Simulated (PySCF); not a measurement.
**NMR shielding calculation, with input and output: C2H8S2Si**

C2H8S2Si, SMILES CSC[SiH2]S, computed with GIAO PBE0/pcSseg-1 NMR shielding, non-relativistic, gas phase (PySCF 2.14.0).

The geometry comes from this level: GFN2-xTB. Figures and captions count atoms from 1; the log counts them from 0 in places.

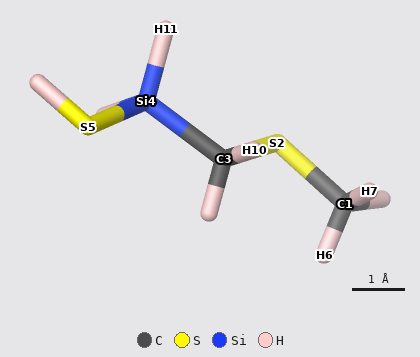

**Figure 1.** The structure as given in the input (stick view, seen at a tilt; atoms are numbered from 1 in the order of the input).

**The input**
```
{"job": {"xc": "PBE0", "basis": "pcSseg-1", "kind": "nmr", "pop": false}, "charge": 0, "multiplicity": 1}
C      2.692522     0.077361    -0.147702
S      1.125984    -0.245304    -1.009064
C     -0.022704     0.072782     0.364765
Si    -1.794630    -0.192316    -0.246937
S     -3.020731     0.219830     1.473609
H      2.799730    -0.615987     0.682214
H      2.707133     1.104810     0.206059
H      3.486353    -0.080019    -0.870141
H      0.228479    -0.608239     1.177778
H      0.136219     1.095597     0.705974
H     -2.145444     0.756320    -1.298014
H     -2.019954    -1.576019    -0.649997
H     -4.177345    -0.008331     0.876819
```

The first line tells a small driver script what to run in PySCF; the rest is the geometry in Å.

Hardware: 1 CPU thread, shared host.

Launch command:
```bash
OMP_NUM_THREADS=1 python <driver script> task.json out
```

**The program's output**
```
coarse grid: 12008 points
cycle   1  E = -1166.3050199473  dE =  2.290e-01  |g| = 3.077e-01  |ddm| = 3.218e+00
cycle   2  E = -1166.3091502710  dE = -4.130e-03  |g| = 3.011e-01  |ddm| = 7.282e-01
cycle   3  E = -1166.3329394271  dE = -2.379e-02  |g| = 4.007e-02  |ddm| = 3.593e-01
cycle   4  E = -1166.3333054544  dE = -3.660e-04  |g| = 1.780e-02  |ddm| = 6.729e-02
cycle   5  E = -1166.3333839349  dE = -7.848e-05  |g| = 3.541e-03  |ddm| = 2.304e-02
cycle   6  E = -1166.3333864438  dE = -2.509e-06  |g| = 1.327e-03  |ddm| = 4.936e-03
final grid: 100816 points
cycle   7  E = -1166.3669104531  dE = -1.660e-05  |g| = 7.587e-03  |ddm| = 2.142e-02
cycle   8  E = -1166.3669025542  dE =  7.899e-06  |g| = 9.369e-03  |ddm| = 1.382e-02
cycle   9  E = -1166.3669242001  dE = -2.165e-05  |g| = 5.121e-04  |ddm| = 8.014e-03
cycle  10  E = -1166.3669242664  dE = -6.632e-08  |g| = 1.057e-04  |ddm| = 7.313e-04
cycle  11  E = -1166.3669242690  dE = -2.650e-09  |g| = 4.160e-05  |ddm| = 1.579e-04
cycle  12  E = -1166.3669242694  dE = -4.270e-10  |g| = 1.182e-05  |ddm| = 4.304e-05
```

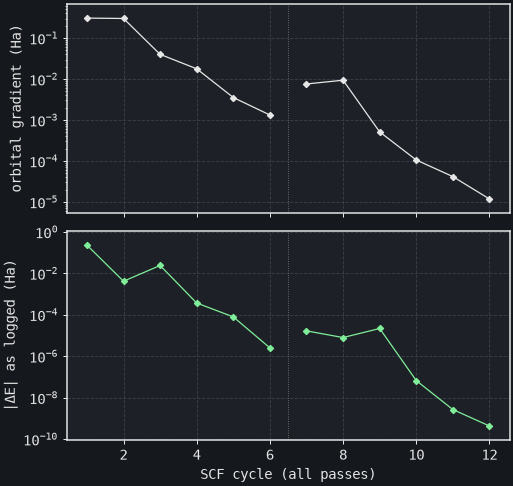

**Figure 2.** Convergence of the self-consistent field: orbital gradient and size of the energy change against the SCF cycle. The dotted line marks the change from a coarse to the final integration grid. The first 6 cycles use a coarse grid, the final grid takes over at cycle 7, and the field converges after 12 cycles in all.

```
converged SCF energy = -1166.3669242694

GIAO shielding tensors (ppm)
atom      isotropic    diamagn.    paramagn.     s11        s22        s33       span
  0 C      160.321     250.763     -90.442    140.315    154.996    185.652     45.336
  1 S      578.613    1057.480    -478.867    445.730    496.555    793.555    347.825
  2 C      164.739     256.748     -92.008    144.304    161.253    188.661     44.357
  3 Si     380.742     878.686    -497.944    362.805    367.379    412.043     49.238
  4 S      779.374    1056.539    -277.165    675.360    697.736    965.025    289.665
  5 H       29.498      30.144      -0.646     24.555     27.470     36.469     11.914
  6 H       29.497      30.177      -0.681     24.554     27.468     36.468     11.914
  7 H       29.649      28.794       0.856     24.440     26.297     38.211     13.771
  8 H       29.721      32.912      -3.191     23.898     29.845     35.419     11.520
  9 H       29.720      32.966      -3.246     23.896     29.846     35.419     11.523
 10 H       26.797      28.749      -1.952     22.349     26.188     31.853      9.504
 11 H       26.796      28.733      -1.937     22.349     26.185     31.854      9.505
 12 H       31.863      28.316       3.548     23.286     27.400     44.904     21.618
```

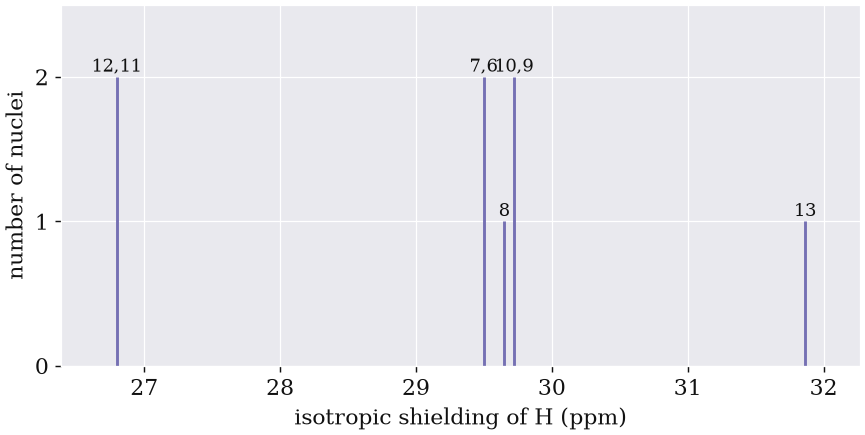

**Figure 3.** Isotropic shieldings of the hydrogen nuclei in this fixed geometry, labelled by atom number; shielding grows to the right, so chemical shift grows to the left. The least shielded is H12 (26.8 ppm), the most shielded H13 (31.9 ppm).

**Summary**

| quantity | value |
| --- | --- |
| outcome | converged |
| total energy | −1166.366924 hartree |
| HOMO | −6.52 eV |
| LUMO | 0.04 eV |
| dipole moment | 0.79 D |
| isotropic shielding, C | 160.3 to 164.7 ppm |
| isotropic shielding, S | 578.6 to 779.4 ppm |
| isotropic shielding, Si | 380.7 ppm |
| isotropic shielding, H | 26.8 to 31.9 ppm |
| wall time | 9.7 s |
| peak memory | 0.72 GiB |

Hardware used: one thread of Arm Neoverse V2. The machine was shared with other jobs.
